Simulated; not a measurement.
**Correcting a cheap level on S-containing molecules**

The atomisation enthalpy at 298 K in kJ/mol of 8 S-containing molecules: x at PBE-D4/def2-TZVPP, y from tabulated heats of molecules and atoms (CRC Handbook of Chemistry and Physics). Shapes, held fixed at every level: PBE0-D4/def2-TZVP. Flexible molecules stand in one conformer, not always the lowest. Computed values hold a harmonic thermal term (PBE0-D4/def2-TZVP) and the atoms' spin-orbit lowering. Programs: an electronic-structure code.

| molecule | x (kJ/mol) | y (kJ/mol) |
| --- | --- | --- |
| C2H5NS (thioacetamide) | 3374 | 3262 |
| C2H4N2S2 (dithiooxamide) | 3926 | 3722 |
| C2H6O2S (dimethyl sulfone) | 4002 | 3890 |
| C4H8S (tetrahydrothiophene) | 5031 | 4923 |
| C4H10S (methyl propyl sulfide) | 5500 | ? |
| C4H10S (1-butanethiol) | 5503 | 5412 |
| C4H10S2 (diethyl disulfide) | 5804 | 5681 |
| C4H10OS (diethyl sulfoxide) | 5905 | 5779 |

**Question.** Fit y = c + s·x to the known rows and predict y for C4H10S (methyl propyl sulfide).

**Answer.** 
1. Means of the 7 rows: x = 4792.14, y = 4667.0.
2. Σ(Δx)² = 6210335, Σ(Δx·Δy) = 6279193, so the slope is 6279193/6210335 = 1.0111.
3. Intercept: 4667.0 − (1.0111) × 4792.14 = -178.3. The largest residual of the fit is 69.
4. C4H10S (methyl propyl sulfide): -178.3 + 1.0111 × 5500 = 5383 kJ/mol.

The tabulated heats give 5407 kJ/mol, so the prediction is off by -24 kJ/mol, within the largest residual. The largest residual belongs to C2H4N2S2, which stands apart and tilts the line. Uncorrected, PBE-D4/def2-TZVPP misses it by +93 kJ/mol, and the other rows by 125 on average. The line overshoots: the miss goes from +93 to -24. Left out in turn, the other rows are missed by 37 kJ/mol on average, so much of the error is systematic among these molecules.

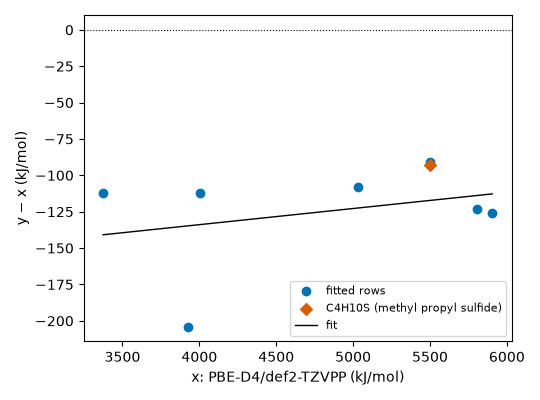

The correction y − x against x, with the fitted line and the withheld molecule.

Wall time of the runs with 9 to 16 atoms in the input: PBE-D4/def2-TZVPP single point (8 runs), 2.4 to 15 s each on 2 to 4 threads, plus one NVIDIA H100 GPU for 2 of the runs; PBE0-D4/def2-TZVP vibrational analysis (8 runs), 1.7 to 4.7 min each on 2 to 4 threads, plus one NVIDIA H100 GPU for 2 of the runs. They ran on 2 to 4 threads of various AMD EPYC, Arm Neoverse and Intel Xeon processors, plus one NVIDIA H100 GPU for 4 of the runs. The times give a sense of scale, and aren't a controlled comparison. The hosts and some GPUs were shared, so the times are rough. The program was a development build.
